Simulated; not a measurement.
Geometry relaxation of Sc2Sb3B (part 1 of 2)

System: Sc2Sb3B (6 atoms in the cell).
Method: DFT PBE, scalar-relativistic, plane waves, PAW, spin-polarised.

The structure was made by a generator, so it may or may not be a known phase. Figures and captions count atoms from 1; the log counts them from 0 in places.

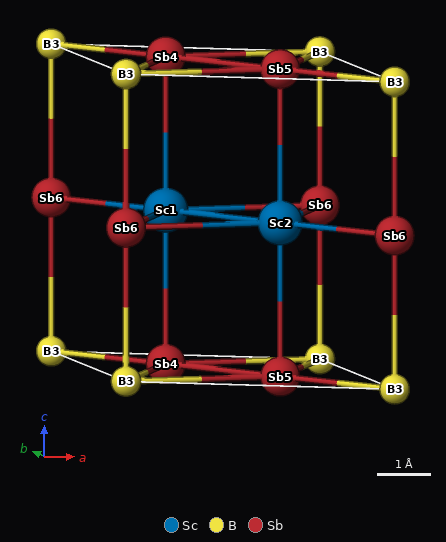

Figure 1. The structure as given in the input (ball-and-stick view of the cell of the calculation, seen slightly off an axis; atoms are numbered from 1 in the order of the input). Near neighbours in the crystal (not all of them lie inside the picture): Sc has 5 Sb at 2.94 to 3.05 Å and 3 Sc at 3.05 Å; B has 8 Sb at 2.94 to 3.05 Å; Sb has 3 B at 3.05 Å, 3 Sb at 3.05 Å and 2 Sc at 2.94 Å; Sb has 2 B at 2.94 Å and 6 Sc at 3.05 Å.

## The input
```yaml
crystal:
  lattice:
    - [5.2747536777, 0.0, 0.0]
    - [-2.6373768388, 4.5680706836, 0.0]
    - [0.0, 0.0, 5.8856687863]
  atoms:
    - { symbol: Sc, position: [0.3333333333, 0.6666666667, 0.5], spin: 0.52 }
    - { symbol: Sc, position: [0.6666666667, 0.3333333333, 0.5], spin: 0.52 }
    - { symbol: B, position: [0.0, 0.0, 0.0] }
    - { symbol: Sb, position: [0.3333333333, 0.6666666667, 0.0] }
    - { symbol: Sb, position: [0.6666666667, 0.3333333333, 0.0] }
    - { symbol: Sb, position: [0.0, 0.0, 0.5] }
basis:
  ecutwfc: 420
kpoints:
  mp_grid: { grid: [12, 12, 6] }
hamiltonian:
  xc: pbe
scf:
  occupations: { method: gaussian, width: 0.1 }
output:
  forces: true
  stress: true
  eigenvalues: true
  populations: true
  write_density: true
  write_potential: true
  elf: true
  volumetric_format: npy
magnetization:
  spin_polarized: true
relax:
  adjacent_minimum: "off"
  f_tol: 0.01
  max_steps: 80
  cell: { stress_tol: 0.05 }
```

Launched with:
```bash
dft run input.yaml --threads 1 --pin off --max-ram 2560MiB --backend cpu --events-out ev --progress --plain --runs-dir out
```

## The program's output
```
Engine: dft, x86_64-unknown-linux-gnu
Pseudopotentials: kind: paw
Pseudopotential: Sc, paw, valence charge 11, recommended cutoff 420 eV (normal), Sc.paw
Pseudopotential: B, paw, valence charge 3, recommended cutoff 420 eV (normal), B.paw
Pseudopotential: Sb, paw, valence charge 15, recommended cutoff 420 eV (normal), Sb.paw
Functional definition: PBE
  parameter kappa = 0.804
  parameter beta = 0.06672455060314922
  exchange = pbe_x(kappa = kappa, mu = beta*pi^2/3)
  correlation = pbe_c(beta = beta)
Crystal: 6 atoms, lattice volume = 141.818 Å³
Basis set: ecut = 420 eV, 2785 PW (Γ), exchange–correlation on 72×72×80 points (8 copies of the dense FFT grid, shifted against one another)
Bands: 43, of which v1, the nominal top of the filled ones, is band 35 counted from 1 (34 counted from 0)
Symmetry: 24 space group operations
Space group: P6/mmm (ITA 191), of the structure as read, at distance tolerance 5.2e-5 Å
Magnetic group: BNS 191.233 (UNI 1463), of the structure as read, at distance tolerance 5.2e-5 Å
k-points: 76 of 864
Non-local potential: Sc, projectors of the file, l = 0: 3, l = 1: 2, l = 2: 3, l = 3: 1
Non-local potential: B, projectors of the file, l = 0: 2, l = 1: 2, l = 2: 1
Non-local potential: Sb, projectors of the file, l = 0: 2, l = 1: 2, l = 2: 2, l = 3: 2
PAW form: soft (Blöchl's): semilocal exchange-correlation on the pseudo side does not see the compensation charge
PAW one-centre angular grid: Sc, 590 points (default); XC on 64 Gauss nodes
PAW one-centre angular grid: B, 110 points (default); XC on 64 Gauss nodes
PAW one-centre angular grid: Sb, 590 points (default); XC on 64 Gauss nodes
Initial density: superposition of atomic densities (chi_scale 0.1, normalization cell, long waves kept (reshape's long-wave potential 0.01 eV rms))
Starting moments: Σ|m| = 1.04 μB on 2 of 6 sites
Initial wavefunctions: pseudopotential atomic-orbital guess
Functional: x = pbe(κ = 0.804, μ = 0.2195149727645171), c = pbe(β = 0.06672455060314922)
SCF iter   1: F=—  HF=-23878.859122 eV  |F-HF|=—  |Δ(HF+E_count)|=         —  Δρ=2.23e-2 (↑2.18e-2 ↓2.23e-2)  dr2=9.65e0  dr2_m=2.05e-2  M=1.096 μB ∫|m|=1.125 μB  β_m=0.30  ethr=3.10e-3  ⟨swp⟩=6.4  Hψ=27548  notcnv=0
Mixer restart at iter 1: flushing history
preconditioner: auto → Kerker (q_TF=auto, 2.425 Å⁻¹)  [metal: Δε(μ)=0.003 eV  Ē_g=5.539 eV  σ=0.100 eV  W_gap=0.02  n_scr=28 (ndim 8)  ℏωp=15.3 eV  f_vac=0.000  D(μ)=7.01/eV (n_scr^D=70)]
spin=Collinear: Kerker preconditioning applied to the charge; magnetization (m = ρ↑ − ρ↓) channel mixes plain (no charge-response kernel on spin).
SCF iter   2: F=—  HF=-23879.194136 eV  |F-HF|=—  |Δ(HF+E_count)|=   3.35e-1  Δρ=1.54e-2 (↑1.54e-2 ↓1.50e-2)  dr2=5.29e0  dr2_m=1.41e-2  M=1.157 μB ∫|m|=1.191 μB  β_m=0.61  ethr=3.10e-3  ⟨swp⟩=2.8  Hψ=9088  notcnv=1  defer=256
SCF iter   3: F=—  HF=-23878.603774 eV  |F-HF|=—  |Δ(HF+E_count)|=   5.90e-1  Δρ=4.22e-3 (↑4.22e-3 ↓4.21e-3)  dr2=1.39e-1  dr2_m=1.27e-3  M=1.327 μB ∫|m|=1.378 μB  β_m=0.75  ethr=3.10e-3  ⟨swp⟩=3.5  Hψ=12927  notcnv=0  defer=272
SCF iter   4: F=—  HF=-23878.706732 eV  |F-HF|=—  |Δ(HF+E_count)|=         —  Δρ=1.63e-3 (↑1.22e-3 ↓1.63e-3)  dr2=1.49e-2  dr2_m=3.80e-4  M=1.353 μB ∫|m|=1.427 μB  β_m=0.75  ethr=1.99e-4  ⟨swp⟩=2.4  Hψ=11410  notcnv=0  defer=283
Mixer restart at iter 4: flushing history
SCF iter   5: F=—  HF=-23878.706803 eV  |F-HF|=—  |Δ(HF+E_count)|=   7.08e-5  Δρ=7.88e-4 (↑7.26e-4 ↓7.88e-4)  dr2=3.16e-3  dr2_m=2.22e-4  M=1.373 μB ∫|m|=1.457 μB  β_m=0.88  ethr=2.13e-5  ⟨swp⟩=2.0  Hψ=7624  notcnv=0  defer=283
SCF iter   6: F=—  HF=-23878.707204 eV  |F-HF|=—  |Δ(HF+E_count)|=   4.01e-4  Δρ=2.65e-4 (↑2.65e-4 ↓2.09e-4)  dr2=6.82e-4  dr2_m=3.30e-5  M=1.396 μB ∫|m|=1.490 μB  β_m=0.94  ethr=4.52e-6  ⟨swp⟩=2.0  Hψ=8050  notcnv=0  defer=283
SCF iter   7: F=—  HF=-23878.707154 eV  |F-HF|=—  |Δ(HF+E_count)|=   4.97e-5  Δρ=1.02e-4 (↑1.02e-4 ↓6.89e-5)  dr2=4.85e-5  dr2_m=1.96e-6  M=1.397 μB ∫|m|=1.496 μB  β_m=0.94  ethr=9.74e-7  ⟨swp⟩=2.0  Hψ=7942  notcnv=0  defer=283
SCF iter   8: F=—  HF=-23878.707207 eV  |F-HF|=—  |Δ(HF+E_count)|=   5.26e-5  Δρ=2.88e-5 (↑2.88e-5 ↓2.38e-5)  dr2=3.89e-6  dr2_m=2.47e-7  M=1.397 μB ∫|m|=1.496 μB  β_m=0.97  ethr=6.93e-8  ⟨swp⟩=2.2  Hψ=9366  notcnv=0  defer=283
SCF iter   9: F=—  HF=-23878.707208 eV  |F-HF|=—  |Δ(HF+E_count)|=   9.33e-7  Δρ=8.42e-6 (↑7.58e-6 ↓8.42e-6)  dr2=4.59e-7  dr2_m=1.29e-8  M=1.396 μB ∫|m|=1.496 μB  β_m=0.99  ethr=5.56e-9  ⟨swp⟩=2.8  Hψ=11558  notcnv=0  defer=283
SCF iter  10: F=—  HF=-23878.707208 eV  |F-HF|=—  |Δ(HF+E_count)|=   1.59e-8  Δρ=2.56e-6 (↑2.56e-6 ↓2.00e-6)  dr2=5.45e-8  dr2_m=6.40e-10  M=1.396 μB ∫|m|=1.496 μB  β_m=0.93  ethr=6.55e-10  ⟨swp⟩=2.0  Hψ=11591  notcnv=0  defer=283
SCF iter  11: F=—  HF=-23878.707208 eV  |F-HF|=—  |Δ(HF+E_count)|=  3.71e-10  Δρ=1.36e-6 (↑1.36e-6 ↓5.81e-7)  dr2=5.73e-9  dr2_m=6.40e-10  M=1.396 μB ∫|m|=1.496 μB  β_m=0.97  ethr=7.78e-11  ⟨swp⟩=12.5  Hψ=39368  notcnv=0
SCF iter  12: F=-23878.707208 eV  HF=-23878.707208 eV  |F-HF|=1.02e-10  |Δ(HF+E_count)|=   1.39e-9  Δρ=2.14e-7 (↑2.14e-7 ↓1.17e-7)  dr2=2.27e-10  dr2_m=9.48e-12  M=1.396 μB ∫|m|=1.496 μB  ethr=8.19e-12  ⟨swp⟩=6.9  Hψ=30619  notcnv=0
SCF 1 converged in 12 iterations: F = -23878.707208 eV  dr2 = 2.27e-10
  greatest PAW one-centre occupation: 0.998 electrons in one spin orbital (limit 2), on the Sc atom at site 1 (counted from 0), in its partial waves of l = 0
relax step   1: F+E_penalty+E_count = -23878.70720771 eV  Δ(F+E_penalty+E_count) = +0.000e0 eV  max|allowed force component| = 8.327e-17 eV/Å  Δτ_max = 0.0000 Å  P = +0.173 GPa  Ω = 141.818 Å³  (12 SCF iters, dr2 threshold 1.00e-7 eV, accepted)
Crystal: 6 atoms, lattice volume = 142.367 Å³
Initial density: handed on by an earlier stage of this run
Starting moments: Σ|m| = 1.04 μB on 2 of 6 sites; this step starts from the density that it was given
Initial wavefunctions: those handed on with the density
iter 1 solved again at ethr=2.29e-5 eV; its pass at ethr=3.10e-3 eV (dr2=1.60e-2 eV) is discarded
SCF iter   1: F=—  HF=-23878.734516 eV  |F-HF|=—  |Δ(HF+E_count)|=         —  Δρ=1.27e-3 (↑1.27e-3 ↓1.18e-3)  dr2=1.62e-2  dr2_m=5.78e-5  M=1.412 μB ∫|m|=1.520 μB  β_m=0.65  ethr=2.29e-5  ⟨swp⟩=1.6  Hψ=34646  notcnv=0
preconditioner: auto → Kerker (q_TF=auto, 1.995 Å⁻¹)  [metal: Δε(μ)=0.004 eV  Ē_g=5.554 eV  σ=0.100 eV  W_gap=0.02  n_scr=20 (ndim 8)  ℏωp=15.2 eV  f_vac=0.000  D(μ)=5.64/eV (n_scr^D=52)]
spin=Collinear: Kerker preconditioning applied to the charge; magnetization (m = ρ↑ − ρ↓) channel mixes plain (no charge-response kernel on spin).
SCF iter   2: F=—  HF=-23878.731888 eV  |F-HF|=—  |Δ(HF+E_count)|=   2.63e-3  Δρ=5.86e-4 (↑5.86e-4 ↓5.75e-4)  dr2=3.89e-3  dr2_m=1.91e-5  M=1.420 μB ∫|m|=1.528 μB  β_m=0.65  ethr=2.29e-5  ⟨swp⟩=2.0  Hψ=7000  notcnv=0
SCF iter   3: F=—  HF=-23878.731018 eV  |F-HF|=—  |Δ(HF+E_count)|=   8.70e-4  Δρ=1.24e-4 (↑1.24e-4 ↓1.24e-4)  dr2=7.48e-5  dr2_m=3.38e-6  M=1.428 μB ∫|m|=1.538 μB  β_m=0.82  ethr=5.56e-6  ⟨swp⟩=2.0  Hψ=8073  notcnv=0
SCF iter   4: F=—  HF=-23878.731055 eV  |F-HF|=—  |Δ(HF+E_count)|=   3.71e-5  Δρ=6.96e-5 (↑6.96e-5 ↓3.99e-5)  dr2=1.48e-5  dr2_m=2.09e-6  M=1.432 μB ∫|m|=1.543 μB  β_m=0.86  ethr=1.07e-7  ⟨swp⟩=2.0  Hψ=8433  notcnv=0
SCF iter   5: F=—  HF=-23878.731069 eV  |F-HF|=—  |Δ(HF+E_count)|=   1.38e-5  Δρ=4.04e-5 (↑4.04e-5 ↓1.70e-5)  dr2=8.95e-6  dr2_m=6.86e-7  M=1.433 μB ∫|m|=1.545 μB  β_m=0.93  ethr=2.12e-8  ⟨swp⟩=2.0  Hψ=8002  notcnv=0
SCF iter   6: F=—  HF=-23878.731069 eV  |F-HF|=—  |Δ(HF+E_count)|=   5.33e-7  Δρ=6.35e-6 (↑6.35e-6 ↓6.06e-6)  dr2=2.70e-7  dr2_m=6.96e-9  M=1.433 μB ∫|m|=1.546 μB  β_m=0.94  ethr=1.28e-8  ⟨swp⟩=2.0  Hψ=8410  notcnv=0
SCF iter   7: F=—  HF=-23878.731070 eV  |F-HF|=—  |Δ(HF+E_count)|=   1.06e-6  Δρ=4.54e-6 (↑4.54e-6 ↓2.91e-6)  dr2=2.26e-7  dr2_m=2.83e-9  M=1.433 μB ∫|m|=1.546 μB  β_m=0.97  ethr=3.85e-10  ⟨swp⟩=2.0  Hψ=11651  notcnv=0
SCF iter   8: F=-23878.731070 eV  HF=-23878.731070 eV  |F-HF|=1.98e-8  |Δ(HF+E_count)|=   1.05e-7  Δρ=1.19e-6 (↑1.19e-6 ↓9.77e-7)  dr2=2.28e-8  dr2_m=1.97e-10  M=1.433 μB ∫|m|=1.546 μB  ethr=3.23e-10  ⟨swp⟩=6.7  Hψ=36672  notcnv=0
the search or the solves at the SCF's close seem to have found levels that the self-consistency loop had missed (the run counts 4). By its estimate they hold under 1e-12 electrons; where the run keeps them, the occupations were computed again with them
SCF 2 converged in 8 iterations: F = -23878.731070 eV  dr2 = 2.28e-8
relax step   2: F+E_penalty+E_count = -23878.73106977 eV  Δ(F+E_penalty+E_count) = -2.386e-2 eV  max|allowed force component| = 9.252e-17 eV/Å  Δτ_max = 0.0000 Å  P = +0.021 GPa  Ω = 142.367 Å³  energy of the carried Pulay correction = -1.578e-4 eV  (8 SCF iters, dr2 threshold 6.00e-7 eV, accepted)
Crystal: 6 atoms, lattice volume = 142.410 Å³
Basis set: ecut = 420 eV, 2809 PW (Γ), exchange–correlation on 72×72×80 points (8 copies of the dense FFT grid, shifted against one another)
iter 1 solved again at ethr=3.80e-7 eV; its pass at ethr=3.10e-3 eV (dr2=2.66e-4 eV) is discarded
SCF iter   1: F=—  HF=-23878.731394 eV  |F-HF|=—  |Δ(HF+E_count)|=         —  Δρ=2.41e-4 (↑2.41e-4 ↓1.92e-4)  dr2=3.63e-4  dr2_m=7.91e-6  M=1.422 μB ∫|m|=1.542 μB  β_m=0.65  ethr=3.80e-7  ⟨swp⟩=3.0  Hψ=32826  notcnv=0
preconditioner: auto → Kerker (q_TF=auto, 1.996 Å⁻¹)  [metal: Δε(μ)=0.004 eV  Ē_g=5.567 eV  σ=0.100 eV  W_gap=0.02  n_scr=20 (ndim 8)  ℏωp=15.2 eV  f_vac=0.000  D(μ)=5.50/eV (n_scr^D=52)]
spin=Collinear: Kerker preconditioning applied to the charge; magnetization (m = ρ↑ − ρ↓) channel mixes plain (no charge-response kernel on spin).
SCF iter   2: F=—  HF=-23878.731353 eV  |F-HF|=—  |Δ(HF+E_count)|=   4.09e-5  Δρ=1.13e-4 (↑1.13e-4 ↓8.82e-5)  dr2=9.86e-5  dr2_m=1.43e-6  M=1.421 μB ∫|m|=1.541 μB  β_m=0.65  ethr=3.80e-7  ⟨swp⟩=1.9  Hψ=7210  notcnv=0
SCF iter   3: F=—  HF=-23878.731329 eV  |F-HF|=—  |Δ(HF+E_count)|=   2.47e-5  Δρ=2.23e-5 (↑2.23e-5 ↓2.07e-5)  dr2=1.90e-6  dr2_m=1.70e-7  M=1.421 μB ∫|m|=1.541 μB  β_m=0.82  ethr=1.41e-7  ⟨swp⟩=2.0  Hψ=8036  notcnv=0
SCF iter   4: F=—  HF=-23878.731331 eV  |F-HF|=—  |Δ(HF+E_count)|=   2.45e-6  Δρ=1.27e-5 (↑1.27e-5 ↓6.77e-6)  dr2=7.01e-7  dr2_m=7.19e-8  M=1.421 μB ∫|m|=1.542 μB  β_m=0.91  ethr=2.72e-9  ⟨swp⟩=2.0  Hψ=11937  notcnv=0
SCF iter   5: F=—  HF=-23878.731331 eV  |F-HF|=—  |Δ(HF+E_count)|=   2.51e-7  Δρ=4.52e-6 (↑4.52e-6 ↓2.32e-6)  dr2=9.72e-8  dr2_m=6.37e-9  M=1.421 μB ∫|m|=1.542 μB  β_m=0.96  ethr=1.00e-9  ⟨swp⟩=2.0  Hψ=8137  notcnv=0
SCF iter   6: F=-23878.731331 eV  HF=-23878.731331 eV  |F-HF|=1.56e-8  |Δ(HF+E_count)|=   1.16e-8  Δρ=1.44e-6 (↑1.44e-6 ↓9.83e-7)  dr2=1.80e-8  dr2_m=2.79e-10  M=1.421 μB ∫|m|=1.542 μB  ethr=1.39e-10  ⟨swp⟩=6.4  Hψ=35189  notcnv=0
SCF 3 converged in 6 iterations: F = -23878.731331 eV  dr2 = 1.80e-8
relax step   3: F+E_penalty+E_count = -23878.73133136 eV  Δ(F+E_penalty+E_count) = -2.616e-4 eV  max|allowed force component| = 6.476e-17 eV/Å  Δτ_max = 0.0000 Å  P = +0.036 GPa  Ω = 142.410 Å³  energy of the carried Pulay correction = -1.721e-4 eV  (6 SCF iters, dr2 threshold 1.18e-7 eV, accepted)
Crystal: 6 atoms, lattice volume = 142.542 Å³
iter 1 solved again at ethr=3.68e-8 eV; its pass at ethr=3.10e-3 eV (dr2=2.57e-5 eV) is discarded
SCF iter   1: F=—  HF=-23878.731386 eV  |F-HF|=—  |Δ(HF+E_count)|=         —  Δρ=8.69e-5 (↑8.69e-5 ↓7.49e-5)  dr2=4.14e-5  dr2_m=1.53e-6  M=1.426 μB ∫|m|=1.545 μB  β_m=0.65  ethr=3.68e-8  ⟨swp⟩=3.0  Hψ=32814  notcnv=0
preconditioner: auto → Kerker (q_TF=auto, 1.995 Å⁻¹)  [metal: Δε(μ)=0.008 eV  Ē_g=5.566 eV  σ=0.100 eV  W_gap=0.05  n_scr=20 (ndim 8)  ℏωp=15.2 eV  f_vac=0.000  D(μ)=5.55/eV (n_scr^D=52)]
spin=Collinear: Kerker preconditioning applied to the charge; magnetization (m = ρ↑ − ρ↓) channel mixes plain (no charge-response kernel on spin).
SCF iter   2: F=—  HF=-23878.731386 eV  |F-HF|=—  |Δ(HF+E_count)|=   6.19e-7  Δρ=3.82e-5 (↑3.82e-5 ↓3.27e-5)  dr2=1.06e-5  dr2_m=1.57e-7  M=1.426 μB ∫|m|=1.545 μB  β_m=0.65  ethr=3.68e-8  ⟨swp⟩=2.0  Hψ=8205  notcnv=0
SCF iter   3: F=—  HF=-23878.731385 eV  |F-HF|=—  |Δ(HF+E_count)|=   1.07e-6  Δρ=9.24e-6 (↑9.24e-6 ↓7.54e-6)  dr2=8.78e-7  dr2_m=8.49e-9  M=1.426 μB ∫|m|=1.545 μB  β_m=0.75  ethr=1.52e-8  ⟨swp⟩=2.0  Hψ=8334  notcnv=0
SCF iter   4: F=—  HF=-23878.731384 eV  |F-HF|=—  |Δ(HF+E_count)|=   2.68e-7  Δρ=2.71e-6 (↑2.71e-6 ↓2.67e-6)  dr2=4.27e-8  dr2_m=7.06e-10  M=1.426 μB ∫|m|=1.545 μB  β_m=0.82  ethr=1.25e-9  ⟨swp⟩=2.0  Hψ=8384  notcnv=0
SCF iter   5: F=—  HF=-23878.731384 eV  |F-HF|=—  |Δ(HF+E_count)|=   1.39e-7  Δρ=2.16e-6 (↑2.16e-6 ↓1.22e-6)  dr2=3.97e-8  dr2_m=1.01e-9  M=1.426 μB ∫|m|=1.545 μB  β_m=0.91  ethr=6.10e-11  ⟨swp⟩=2.0  Hψ=11629  notcnv=0
SCF iter   6: F=—  HF=-23878.731385 eV  |F-HF|=—  |Δ(HF+E_count)|=   4.35e-8  Δρ=3.03e-6 (↑3.03e-6 ↓1.40e-6)  dr2=1.08e-7  dr2_m=1.91e-9  M=1.426 μB ∫|m|=1.545 μB  β_m=0.95  ethr=5.67e-11  ⟨swp⟩=2.0  Hψ=7763  notcnv=0
SCF iter   7: F=-23878.731384 eV  HF=-23878.731384 eV  |F-HF|=1.09e-11  |Δ(HF+E_count)|=   1.07e-8  Δρ=1.79e-7 (↑1.79e-7 ↓1.76e-7)  dr2=9.34e-11  dr2_m=1.40e-11  M=1.426 μB ∫|m|=1.545 μB  ethr=5.67e-11  ⟨swp⟩=6.0  Hψ=33681  notcnv=0
the search or the solves at the SCF's close seem to have found levels that the self-consistency loop had missed (the run counts 1). By its estimate they hold under 1e-12 electrons; where the run keeps them, the occupations were computed again with them
SCF 4 converged in 7 iterations: F = -23878.731384 eV  dr2 = 9.34e-11
relax step   4: F+E_penalty+E_count = -23878.73138450 eV  Δ(F+E_penalty+E_count) = -5.313e-5 eV  max|allowed force component| = 1.261e-16 eV/Å  Δτ_max = 0.0000 Å  P = -0.032 GPa  Ω = 142.542 Å³  energy of the carried Pulay correction = -2.037e-4 eV  (7 SCF iters, dr2 threshold 6.41e-8 eV, accepted)
Initial wavefunctions: pseudopotential atomic-orbital guess (no wavefunctions were taken with the density)
iter 1 solved again at ethr=2.81e-7 eV; its pass at ethr=3.10e-3 eV (dr2=1.97e-4 eV) is discarded
SCF iter   1: F=—  HF=-23878.731615 eV  |F-HF|=—  |Δ(HF+E_count)|=         —  Δρ=1.34e-5 (↑1.34e-5 ↓1.34e-5)  dr2=1.15e-7  dr2_m=4.18e-9  M=1.426 μB ∫|m|=1.545 μB  β_m=0.65  ethr=2.81e-7  ⟨swp⟩=3.3  Hψ=40952  notcnv=0
eigensolver tolerance schedule: the retry pair's looser diagonalisation over-reported the residual by 1713.81 of it (diagonalisation noise at 0.18 of the residual, at the tolerance the schedule requests for it); recorded, not acted on — ethr = c·dr2/N_el stays at c = 1.0e-1
spin=Collinear: Kerker preconditioning applied to the charge; magnetization (m = ρ↑ − ρ↓) channel mixes plain (no charge-response kernel on spin).
SCF iter   2: F=—  HF=-23878.731616 eV  |F-HF|=—  |Δ(HF+E_count)|=   2.64e-7  Δρ=5.00e-6 (↑4.89e-6 ↓5.00e-6)  dr2=1.54e-8  dr2_m=5.45e-10  M=1.426 μB ∫|m|=1.545 μB  β_m=0.63  ethr=1.64e-10  ⟨swp⟩=3.0  Hψ=13037  notcnv=0
SCF iter   3: F=—  HF=-23878.731616 eV  |F-HF|=—  |Δ(HF+E_count)|=   1.33e-7  Δρ=6.83e-7 (↑6.83e-7 ↓5.78e-7)  dr2=6.88e-10  dr2_m=4.63e-11  M=1.426 μB ∫|m|=1.545 μB  β_m=0.70  ethr=2.19e-11  ⟨swp⟩=2.0  Hψ=11244  notcnv=0
SCF iter   4: F=—  HF=-23878.731616 eV  |F-HF|=—  |Δ(HF+E_count)|=  3.27e-11  Δρ=2.63e-7 (↑2.63e-7 ↓1.81e-7)  dr2=4.14e-10  dr2_m=1.13e-11  M=1.426 μB ∫|m|=1.545 μB  β_m=0.85  ethr=1.00e-12  ⟨swp⟩=2.0  Hψ=10114  notcnv=0
SCF iter   5: F=—  HF=-23878.731616 eV  |F-HF|=—  |Δ(HF+E_count)|=  2.58e-10  Δρ=9.08e-8 (↑9.08e-8 ↓6.80e-8)  dr2=1.10e-10  dr2_m=7.00e-13  M=1.426 μB ∫|m|=1.545 μB  β_m=0.93  ethr=1.00e-12  ⟨swp⟩=2.0  Hψ=7793  notcnv=0
SCF iter   6: F=—  HF=-23878.731616 eV  |F-HF|=—  |Δ(HF+E_count)|=  3.64e-12  Δρ=1.12e-7 (↑1.12e-7 ↓3.89e-8)  dr2=9.99e-11  dr2_m=3.15e-12  M=1.426 μB ∫|m|=1.545 μB  β_m=0.96  ethr=1.00e-12  ⟨swp⟩=1.8  Hψ=6768  notcnv=0
SCF iter   7: F=-23878.731616 eV  HF=-23878.731616 eV  |F-HF|=2.91e-11  |Δ(HF+E_count)|=  3.64e-12  Δρ=5.74e-8 (↑5.74e-8 ↓2.12e-8)  dr2=2.95e-11  dr2_m=8.17e-13  M=1.426 μB ∫|m|=1.545 μB  ethr=1.00e-12  ⟨swp⟩=4.1  Hψ=24166  notcnv=0
SCF 5 converged in 7 iterations: F = -23878.731616 eV  dr2 = 2.95e-11
relax step   5: F+E_penalty+E_count = -23878.73161589 eV  Δ(F+E_penalty+E_count) = -2.314e-4 eV  max|allowed force component| = 1.388e-16 eV/Å  Δτ_max = 0.0000 Å  P = -0.032 GPa  Ω = 142.542 Å³  stress off target by 4.23e-2 GPa  SCF on the basis re-selected at this cell (its energy is not comparable with the rows above)  (7 SCF iters)
```

The PBE cell relaxation behind this (6 atoms in its input) needed 3.2 min of wall time on one thread of Intel Xeon 6975P-C (Granite Rapids), with a peak memory of 0.94 GiB. The host was shared, so the time is rough. The program was a development build.
